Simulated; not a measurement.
## Geometry relaxation, with input and output: Si$_{2}$H$_{5}$ClO (part 2 of 2)

Si$_{2}$H$_{5}$ClO; RKS r2SCAN-D4/def2-SVP. It belongs to a series of runs on one base structure; here: end point B relaxed.

Geometry of the input (Å):
```
Si 0.4780  1.4412  0.3020
O  0.4911  -0.1650  0.2467
Si -0.4694  -1.4107  -0.3029
Cl 0.6589  -3.1140  0.1543
H  0.3350  2.0028  -1.1109
H  1.6492  2.0350  0.9401
H  -0.7423  1.9130  1.0563
H  0.9534  -0.8661  0.7709
H  -0.6124  -1.3243  -1.7172
```

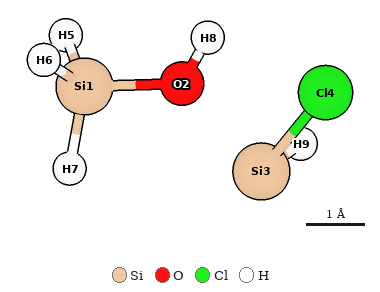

Figure 1. The geometry at step 26 of the log (ball-and-stick view, seen at a tilt; atoms are numbered from 1 in the order of the input).

### Trajectory as extended XYZ, continued
```
9
Properties=species:S:1:pos:R:3:forces:R:3 step=12 energy=-30393.38645
Si    0.4425    1.5299    0.3321    0.0010  -0.0289   0.0197
O     0.5140   -0.1874    0.3032    0.0447   0.0166  -0.0060
Si   -0.9217   -1.5574   -0.2011   -0.0109  -0.0392  -0.0012
Cl    0.5438   -3.0887    0.2645   -0.0032   0.0255   0.0139
H     0.4955    2.0558   -1.0575    0.0048   0.0028   0.0069
H     1.6178    1.9857    1.1198   -0.0092   0.0043  -0.0061
H    -0.8472    1.8456    0.9899    0.0089  -0.0036  -0.0133
H     1.3699   -0.6532    0.2526   -0.0223   0.0086   0.0002
H    -0.4731   -1.4185   -1.6642   -0.0137   0.0139  -0.0140
9
Properties=species:S:1:pos:R:3:forces:R:3 step=13 energy=-30393.38685
Si    0.4435    1.5289    0.3331   -0.0011  -0.0196   0.0055
O     0.5145   -0.1876    0.2982    0.0235   0.0275  -0.0086
Si   -0.9233   -1.5594   -0.2044   -0.0062  -0.0187   0.0087
Cl    0.5462   -3.0823    0.2734   -0.0028   0.0096  -0.0006
H     0.4964    2.0602   -1.0544    0.0048   0.0012   0.0044
H     1.6184    1.9846    1.1210   -0.0055   0.0005   0.0012
H    -0.8466    1.8428    0.9902    0.0034  -0.0017  -0.0064
H     1.3698   -0.6544    0.2512   -0.0135  -0.0002  -0.0004
H    -0.4774   -1.4208   -1.6690   -0.0026   0.0015  -0.0036
9
Properties=species:S:1:pos:R:3:forces:R:3 step=14 energy=-30393.38716
Si    0.4451    1.5293    0.3338   -0.0017  -0.0149  -0.0073
O     0.5158   -0.1866    0.2916    0.0194   0.0248  -0.0105
Si   -0.9248   -1.5625   -0.2000   -0.0037  -0.0052   0.0153
Cl    0.5503   -3.0794    0.2786   -0.0020   0.0035  -0.0084
H     0.5067    2.0674   -1.0510    0.0039  -0.0005   0.0072
H     1.6147    1.9835    1.1301   -0.0037  -0.0007   0.0054
H    -0.8495    1.8388    0.9834   -0.0006   0.0008  -0.0024
H     1.3710   -0.6531    0.2404   -0.0143  -0.0022   0.0009
H    -0.4877   -1.4254   -1.6676    0.0028  -0.0057  -0.0002
9
Properties=species:S:1:pos:R:3:forces:R:3 step=15 energy=-30393.38807
Si    0.4519    1.5324    0.3352    0.0003   0.0058  -0.0388
O     0.5221   -0.1814    0.2658    0.0260  -0.0004  -0.0198
Si   -0.9297   -1.5739   -0.1733    0.0135   0.0299   0.0213
Cl    0.5679   -3.0731    0.2889   -0.0021  -0.0036  -0.0245
H     0.5553    2.0968   -1.0387   -0.0009  -0.0145   0.0364
H     1.5956    1.9799    1.1731   -0.0134  -0.0083   0.0036
H    -0.8642    1.8237    0.9491    0.0007   0.0076  -0.0002
H     1.3768   -0.6468    0.1937   -0.0347   0.0039   0.0067
H    -0.5341   -1.4457   -1.6545    0.0107  -0.0204   0.0153
9
Properties=species:S:1:pos:R:3:forces:R:3 step=16 energy=-30393.38868
Si    0.4569    1.5352    0.3351    0.0034   0.0295  -0.0411
O     0.5278   -0.1771    0.2463    0.0400  -0.0224  -0.0264
Si   -0.9321   -1.5805   -0.1478    0.0328   0.0384   0.0072
Cl    0.5819   -3.0711    0.2897   -0.0056   0.0007  -0.0251
H     0.5953    2.1184   -1.0300   -0.0057  -0.0291   0.0673
H     1.5780    1.9769    1.2088   -0.0345  -0.0170  -0.0148
H    -0.8766    1.8136    0.9190    0.0189   0.0081  -0.0090
H     1.3821   -0.6412    0.1579   -0.0553   0.0125   0.0107
H    -0.5717   -1.4623   -1.6398    0.0060  -0.0206   0.0312
9
Properties=species:S:1:pos:R:3:forces:R:3 step=17 energy=-30393.38943
Si    0.4604    1.5371    0.3341    0.0044   0.0485  -0.0223
O     0.5330   -0.1738    0.2294    0.0392  -0.0280  -0.0249
Si   -0.9321   -1.5825   -0.1249    0.0432   0.0284  -0.0141
Cl    0.5933   -3.0700    0.2855   -0.0073   0.0055  -0.0155
H     0.6270    2.1343   -1.0223   -0.0074  -0.0341   0.0748
H     1.5619    1.9729    1.2372   -0.0479  -0.0223  -0.0318
H    -0.8864    1.8075    0.8933    0.0353   0.0028  -0.0172
H     1.3868   -0.6371    0.1326   -0.0556   0.0112   0.0097
H    -0.6025   -1.4765   -1.6255   -0.0038  -0.0121   0.0412
9
Properties=species:S:1:pos:R:3:forces:R:3 step=18 energy=-30393.39047
Si    0.4646    1.5394    0.3317    0.0085   0.0599   0.0129
O     0.5408   -0.1695    0.2012    0.0218  -0.0178  -0.0127
Si   -0.9284   -1.5837   -0.0905    0.0382   0.0093  -0.0417
Cl    0.6118   -3.0680    0.2789   -0.0088   0.0182  -0.0077
H     0.6731    2.1565   -1.0093   -0.0084  -0.0317   0.0676
H     1.5363    1.9635    1.2773   -0.0606  -0.0255  -0.0514
H    -0.9002    1.8001    0.8538    0.0551  -0.0075  -0.0258
H     1.3938   -0.6323    0.0996   -0.0359   0.0026   0.0034
H    -0.6502   -1.4941   -1.6034   -0.0099  -0.0074   0.0553
9
Properties=species:S:1:pos:R:3:forces:R:3 step=19 energy=-30393.39102
Si    0.4686    1.5409    0.3313    0.0107   0.0398   0.0132
O     0.5444   -0.1661    0.1745   -0.0238   0.0384  -0.0011
Si   -0.9300   -1.5822   -0.0645    0.0726  -0.0058  -0.0757
Cl    0.6314   -3.0521    0.2740   -0.0046  -0.0188   0.0222
H     0.7112    2.1762   -0.9943   -0.0073  -0.0236   0.0522
H     1.5161    1.9508    1.3089   -0.0537  -0.0219  -0.0456
H    -0.9089    1.7943    0.8220    0.0515  -0.0072  -0.0197
H     1.3954   -0.6311    0.0722   -0.0094  -0.0185  -0.0045
H    -0.6867   -1.5189   -1.5847   -0.0359   0.0175   0.0591
9
Properties=species:S:1:pos:R:3:forces:R:3 step=20 energy=-30393.39068 accepted=F
Si    0.4767    1.5450    0.3282    0.0237   0.0219   0.0228
O     0.5558   -0.1573    0.1157   -0.0766   0.0858   0.0014
Si   -0.9176   -1.5903   -0.0100    0.0346   0.0065  -0.0898
Cl    0.6758   -3.0410    0.2780   -0.0274   0.0195  -0.0291
H     0.7974    2.2207   -0.9629   -0.0210  -0.0439   0.0884
H     1.4666    1.9257    1.3799   -0.0890  -0.0353  -0.0898
H    -0.9296    1.7808    0.7471    0.0923  -0.0075  -0.0278
H     1.4044   -0.6249    0.0132    0.0370  -0.0289  -0.0112
H    -0.7880   -1.5469   -1.5499    0.0264  -0.0182   0.1351
9
Properties=species:S:1:pos:R:3:forces:R:3 step=21 energy=-30393.39218
Si    0.4720    1.5451    0.3293    0.0176   0.0041   0.0087
O     0.5476   -0.1590    0.1399   -0.0283   0.0274   0.0126
Si   -0.9220   -1.5882   -0.0348    0.0312  -0.0014  -0.0643
Cl    0.6504   -3.0541    0.2756   -0.0044   0.0192   0.0070
H     0.7546    2.2031   -0.9760   -0.0068  -0.0178   0.0368
H     1.4897    1.9353    1.3440   -0.0362  -0.0138  -0.0330
H    -0.9177    1.7914    0.7849    0.0325  -0.0059  -0.0134
H     1.3969   -0.6267    0.0383    0.0141  -0.0099  -0.0087
H    -0.7300   -1.5350   -1.5620   -0.0194  -0.0019   0.0543
9
Properties=species:S:1:pos:R:3:forces:R:3 step=22 energy=-30393.39278
Si    0.4765    1.5476    0.3292    0.0218  -0.0238  -0.0018
O     0.5503   -0.1534    0.1073   -0.0527   0.0484   0.0027
Si   -0.9176   -1.5915   -0.0105    0.0165   0.0066  -0.0393
Cl    0.6746   -3.0410    0.2814   -0.0095   0.0169  -0.0091
H     0.7981    2.2275   -0.9558   -0.0070  -0.0189   0.0385
H     1.4645    1.9178    1.3797   -0.0310  -0.0121  -0.0317
H    -0.9248    1.7875    0.7491    0.0237  -0.0012  -0.0087
H     1.3974   -0.6239    0.0027    0.0295  -0.0099  -0.0080
H    -0.7775   -1.5587   -1.5438    0.0087  -0.0062   0.0574
9
Properties=species:S:1:pos:R:3:forces:R:3 step=23 energy=-30393.39318
Si    0.4793    1.5494    0.3289    0.0285  -0.0404  -0.0074
O     0.5503   -0.1485    0.0796   -0.0589   0.0637   0.0084
Si   -0.9156   -1.5935    0.0098    0.0303   0.0111  -0.0492
Cl    0.6904   -3.0320    0.2861   -0.0131   0.0146  -0.0071
H     0.8304    2.2473   -0.9392   -0.0105  -0.0245   0.0464
H     1.4458    1.9017    1.4058   -0.0343  -0.0128  -0.0367
H    -0.9301    1.7857    0.7231    0.0243   0.0026  -0.0075
H     1.3958   -0.6213   -0.0287    0.0303  -0.0053  -0.0076
H    -0.8046   -1.5770   -1.5261    0.0036  -0.0091   0.0608
9
Properties=species:S:1:pos:R:3:forces:R:3 step=24 energy=-30393.39379
Si    0.4830    1.5523    0.3299    0.0369  -0.0526  -0.0158
O     0.5493   -0.1400    0.0402   -0.0564   0.0613   0.0012
Si   -0.9120   -1.5950    0.0342    0.0399   0.0112  -0.0414
Cl    0.7097   -3.0196    0.2962   -0.0162   0.0165  -0.0035
H     0.8735    2.2757   -0.9131   -0.0166  -0.0346   0.0583
H     1.4210    1.8777    1.4408   -0.0413  -0.0166  -0.0452
H    -0.9359    1.7866    0.6903    0.0284   0.0054  -0.0061
H     1.3930   -0.6148   -0.0759    0.0189   0.0094  -0.0026
H    -0.8401   -1.6109   -1.5033    0.0065  -0.0001   0.0552
9
Properties=species:S:1:pos:R:3:forces:R:3 step=25 energy=-30393.39448
Si    0.4859    1.5528    0.3303    0.0538  -0.0669  -0.0225
O     0.5453   -0.1305   -0.0151   -0.0484   0.0773   0.0165
Si   -0.9082   -1.5977    0.0629    0.0685   0.0407  -0.0447
Cl    0.7327   -3.0015    0.3212   -0.0243   0.0133  -0.0128
H     0.9222    2.3096   -0.8791   -0.0272  -0.0528   0.0810
H     1.3911    1.8392    1.4807   -0.0559  -0.0217  -0.0673
H    -0.9420    1.7884    0.6542    0.0392   0.0061  -0.0075
H     1.3879   -0.6061   -0.1412   -0.0078   0.0288   0.0056
H    -0.8734   -1.6424   -1.4745    0.0020  -0.0247   0.0518
9
Properties=species:S:1:pos:R:3:forces:R:3 step=26 energy=-30393.39467
Si    0.4898    1.5587    0.3329    0.0797  -0.0761  -0.0265
O     0.5391   -0.1123   -0.0777   -0.0523   0.0632   0.0139
Si   -0.9035   -1.5921    0.0921    0.0981   0.0036  -0.1148
Cl    0.7465   -2.9868    0.3378   -0.0053   0.0260   0.0399
H     0.9747    2.3515   -0.8374   -0.0448  -0.0815   0.1147
H     1.3620    1.7960    1.5229   -0.0811  -0.0304  -0.1081
H    -0.9453    1.8009    0.6211    0.0554   0.0057  -0.0106
H     1.3808   -0.5887   -0.2095   -0.0176   0.0427   0.0070
H    -0.9026   -1.7152   -1.4430   -0.0320   0.0468   0.0845
9
Properties=species:S:1:pos:R:3:forces:R:3 step=27 energy=-30393.39653
Si    0.4901    1.5556    0.3324    0.0798  -0.0684  -0.0221
O     0.5377   -0.1060   -0.1155   -0.0591   0.0448   0.0086
Si   -0.8918   -1.5932    0.1031    0.0292   0.0507  -0.0538
Cl    0.7668   -2.9732    0.3675   -0.0208   0.0429  -0.0302
H     1.0017    2.3678   -0.8126   -0.0439  -0.0825   0.1082
H     1.3417    1.7631    1.5425   -0.0792  -0.0279  -0.1076
H    -0.9480    1.8029    0.5991    0.0531   0.0026  -0.0091
H     1.3805   -0.5803   -0.2456   -0.0054   0.0436   0.0074
H    -0.9372   -1.7247   -1.4316    0.0463  -0.0057   0.0985
9
Properties=species:S:1:pos:R:3:forces:R:3 step=28 energy=-30393.40426
Si    0.4824    1.5396    0.3420    0.0179   0.0215  -0.0211
O     0.4916   -0.0769   -0.2428    0.1253  -0.0598   0.0045
Si   -0.8730   -1.5456    0.1169   -0.0679  -0.0860   0.0233
Cl    0.7791   -2.9120    0.4841   -0.0108   0.1011  -0.0113
H     1.0527    2.3908   -0.7330    0.0095   0.0335  -0.0037
H     1.3169    1.6244    1.5689   -0.0214  -0.0114   0.0237
H    -0.9475    1.8273    0.5918    0.0045   0.0010   0.0113
H     1.3413   -0.5330   -0.3967   -0.0347   0.0245  -0.0151
H    -0.9021   -1.8027   -1.3919   -0.0223  -0.0244  -0.0114
9
Properties=species:S:1:pos:R:3:forces:R:3 step=29 energy=-30393.41280
Si    0.4849    1.5169    0.3490    0.1248  -0.1422  -0.0370
O     0.4484   -0.0500   -0.3989    0.1136   0.2862   0.1175
Si   -0.8712   -1.4990    0.1419    0.0974  -0.1756  -0.1174
Cl    0.8390   -2.7715    0.6052   -0.0780   0.0858  -0.0016
H     1.1481    2.4326   -0.6255   -0.0285  -0.0760   0.0906
H     1.2588    1.4501    1.6301   -0.1268  -0.0183  -0.1852
H    -0.9417    1.8510    0.5539    0.0132   0.0078   0.0080
H     1.3003   -0.4943   -0.5793   -0.0823  -0.0031  -0.0034
H    -0.9251   -1.9240   -1.3369   -0.0334   0.0354   0.1285
9
Properties=species:S:1:pos:R:3:forces:R:3 step=30 energy=-30393.41849
Si    0.4840    1.5149    0.3482    0.0988  -0.1475  -0.0185
O     0.4372   -0.0381   -0.4237    0.0848   0.1860   0.0575
Si   -0.8630   -1.5001    0.1456    0.0400  -0.1133  -0.0276
Cl    0.8620   -2.7422    0.6247   -0.0685   0.0769  -0.0336
H     1.1792    2.4342   -0.5986   -0.0357  -0.0636   0.0695
H     1.2362    1.4097    1.6356   -0.0936  -0.0007  -0.1322
H    -0.9401    1.8660    0.5429    0.0161   0.0162  -0.0059
H     1.2865   -0.4832   -0.6129   -0.0644   0.0146  -0.0007
H    -0.9405   -1.9494   -1.3225    0.0226   0.0313   0.0916
9
Properties=species:S:1:pos:R:3:forces:R:3 step=31 energy=-30393.42863
Si    0.4807    1.4979    0.3447    0.0634  -0.0662   0.0033
O     0.3948   -0.0116   -0.4943   -0.0275   0.0417  -0.0054
Si   -0.8511   -1.5054    0.1819    0.0671   0.0653   0.0224
Cl    0.9386   -2.6428    0.6576   -0.0350  -0.0007  -0.0334
H     1.2718    2.4240   -0.5216   -0.0815  -0.0962   0.0762
H     1.1596    1.2865    1.6544   -0.0470   0.0359  -0.0579
H    -0.9331    1.9163    0.4965    0.0649   0.0158  -0.0249
H     1.2321   -0.4640   -0.7136   -0.0304   0.0399   0.0125
H    -0.9519   -1.9889   -1.2662    0.0260  -0.0354   0.0073
9
Properties=species:S:1:pos:R:3:forces:R:3 step=32 energy=-30393.43130
Si    0.4772    1.4813    0.3497    0.0594   0.0268   0.0353
O     0.3452    0.0257   -0.5806    0.0526  -0.1236   0.0428
Si   -0.8223   -1.4920    0.2133    0.0349   0.0506   0.0195
Cl    1.0011   -2.5715    0.6955   -0.0447   0.0785  -0.0567
H     1.3579    2.4117   -0.4335   -0.1365  -0.1919   0.1178
H     1.0819    1.1648    1.6827   -0.1020   0.0597  -0.1918
H    -0.9187    1.9843    0.4491    0.1471  -0.0323   0.0012
H     1.1734   -0.4254   -0.8374   -0.0473   0.1065   0.0171
H    -0.9542   -2.0669   -1.1996    0.0364   0.0258   0.0147
9
Properties=species:S:1:pos:R:3:forces:R:3 step=33 energy=-30393.43731
Si    0.4737    1.4739    0.3509    0.0721  -0.0187   0.0247
O     0.3447    0.0169   -0.5752   -0.0255  -0.0141   0.0313
Si   -0.8287   -1.4822    0.2181    0.1009   0.0179  -0.0820
Cl    1.0126   -2.5405    0.6749   -0.0121  -0.0058   0.0186
H     1.3608    2.3868   -0.4329   -0.0775  -0.0974   0.0636
H     1.0717    1.1651    1.6835   -0.0713   0.0337  -0.1159
H    -0.9160    1.9821    0.4466    0.0704  -0.0059  -0.0057
H     1.1750   -0.4308   -0.8304   -0.0386   0.0586   0.0181
H    -0.9523   -2.0594   -1.1963   -0.0185   0.0317   0.0473
9
Properties=species:S:1:pos:R:3:forces:R:3 step=34 energy=-30393.44178
Si    0.4690    1.4652    0.3596   -0.0337   0.1119   0.0283
O     0.3146    0.0184   -0.5703    0.1831  -0.1976  -0.0948
Si   -0.7982   -1.4945    0.2375    0.0129   0.0090   0.0246
Cl    1.0573   -2.5399    0.6551   -0.0057   0.0130  -0.0033
H     1.4059    2.3296   -0.4074    0.0053  -0.0176  -0.0026
H     1.0052    1.1711    1.7118    0.0156  -0.0613  -0.0058
H    -0.8956    2.0339    0.4169   -0.0050   0.0012  -0.0194
H     1.1383   -0.4040   -0.8930   -0.1663   0.1316   0.0777
H    -0.9549   -2.0678   -1.1709   -0.0063   0.0098  -0.0047
9
Properties=species:S:1:pos:R:3:forces:R:3 step=35 energy=-30393.44409
Si    0.4612    1.4568    0.3594    0.0019   0.0527   0.0227
O     0.3054    0.0204   -0.5891    0.0965  -0.1201  -0.0536
Si   -0.7833   -1.4866    0.2547    0.0146   0.0388  -0.0095
Cl    1.0907   -2.5044    0.6590   -0.0260  -0.0096  -0.0253
H     1.4295    2.3070   -0.3843   -0.0032   0.0029   0.0032
H     0.9741    1.1246    1.7129   -0.0097  -0.0182  -0.0129
H    -0.8958    2.0474    0.3940    0.0174  -0.0003  -0.0033
H     1.1295   -0.3942   -0.9160   -0.1109   0.0898   0.0518
H    -0.9697   -2.0591   -1.1513    0.0192  -0.0360   0.0268
9
Properties=species:S:1:pos:R:3:forces:R:3 step=36 energy=-30393.44518
Si    0.4549    1.4533    0.3616    0.0336   0.0010   0.0233
O     0.2861    0.0325   -0.6136    0.0091  -0.0679  -0.0294
Si   -0.7697   -1.4708    0.2715    0.0392  -0.0255  -0.0590
Cl    1.1185   -2.4708    0.6520   -0.0082   0.0064   0.0213
H     1.4684    2.2833   -0.3494   -0.0406  -0.0112   0.0286
H     0.9300    1.0668    1.7173   -0.0348   0.0433  -0.0506
H    -0.8874    2.0827    0.3693    0.0606  -0.0137   0.0159
H     1.1067   -0.3701   -0.9577   -0.0382   0.0421   0.0215
H    -0.9660   -2.0950   -1.1117   -0.0208   0.0254   0.0284
9
Properties=species:S:1:pos:R:3:forces:R:3 step=37 energy=-30393.44600
Si    0.4562    1.4532    0.3613    0.0073  -0.0002   0.0175
O     0.2903    0.0279   -0.6081    0.0079  -0.0443  -0.0300
Si   -0.7673   -1.4751    0.2679    0.0090  -0.0046  -0.0044
Cl    1.1187   -2.4779    0.6502   -0.0149  -0.0012  -0.0009
H     1.4625    2.2849   -0.3528   -0.0066   0.0009   0.0037
H     0.9301    1.0813    1.7185   -0.0077   0.0113  -0.0126
H    -0.8849    2.0798    0.3717    0.0157  -0.0025   0.0024
H     1.1115   -0.3721   -0.9527   -0.0207   0.0320   0.0116
H    -0.9756   -2.0901   -1.1166    0.0101   0.0086   0.0125
9
Properties=species:S:1:pos:R:3:forces:R:3 step=38 energy=-30393.44614
Si    0.4563    1.4525    0.3615   -0.0009   0.0028   0.0046
O     0.2879    0.0269   -0.6080    0.0188  -0.0251  -0.0105
Si   -0.7659   -1.4768    0.2692    0.0060  -0.0047  -0.0040
Cl    1.1180   -2.4824    0.6516   -0.0117   0.0049  -0.0004
H     1.4626    2.2836   -0.3526    0.0013  -0.0008  -0.0014
H     0.9279    1.0838    1.7194    0.0014  -0.0011  -0.0021
H    -0.8825    2.0826    0.3722    0.0018  -0.0019  -0.0004
H     1.1082   -0.3703   -0.9575   -0.0167   0.0272   0.0079
H    -0.9711   -2.0881   -1.1165    0.0000  -0.0012   0.0063
9
Properties=species:S:1:pos:R:3:forces:R:3 step=39 energy=-30393.44622
Si    0.4560    1.4519    0.3620   -0.0026  -0.0010  -0.0015
O     0.2863    0.0276   -0.6100    0.0090  -0.0130   0.0000
Si   -0.7641   -1.4767    0.2699    0.0005  -0.0008   0.0043
Cl    1.1191   -2.4815    0.6538   -0.0079   0.0059  -0.0010
H     1.4653    2.2815   -0.3497    0.0016  -0.0025  -0.0018
H     0.9244    1.0804    1.7200    0.0033  -0.0023   0.0007
H    -0.8809    2.0856    0.3711   -0.0020  -0.0011   0.0002
H     1.1061   -0.3656   -0.9641   -0.0029   0.0159   0.0004
H    -0.9708   -2.0914   -1.1136    0.0012  -0.0011  -0.0012
```

### Summary

| quantity | value |
| --- | --- |
| outcome | converged |
| total energy | −30393.4462 eV |
| mean-field energy | −30393.3910 eV |
| largest force (length of the vector) at the end | 0.016 eV/Å |
| hardware | 2 threads of AMD EPYC (Zen 3), 16 GiB of memory available, shared host |
| wall time | 1.8 min (CPU time 3.5 min) |
| peak memory | 0.16 GiB |
